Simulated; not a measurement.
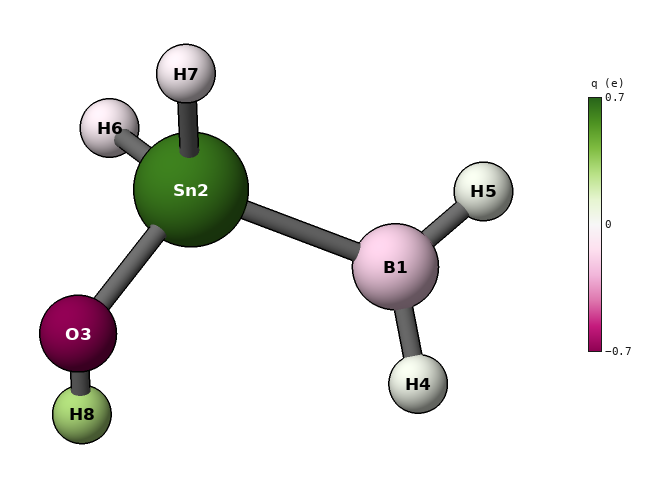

Atoms are coloured by their Mulliken charges. The geometry was computed by an optimisation with PBE0-D4/def2-TZVP. Level of theory: RKS PBE0-D4/def2-TZVP, core potentials on Sn.

Q: Which atom carries the highest charge (most positive or least negative)?

A: Sn2 (0.62 e).

Q: And the lowest?

A: O3 (−0.70 e).

List the Mulliken charges.

| atom | value (e) |
| --- | --- |
| B1 | −0.20 |
| Sn2 | 0.62 |
| O3 | −0.70 |
| H4 | 0.05 |
| H5 | 0.05 |
| H6 | −0.07 |
| H7 | −0.05 |
| H8 | 0.31 |

Mulliken values depend strongly on the basis set and can even reverse the polarity of a bond.

The PBE0-D4/def2-TZVP vibrational analysis behind this (8 atoms in its input) took 72 s on 2 threads of Arm Neoverse V2. The host was shared, so the time is rough. The program was a development build.
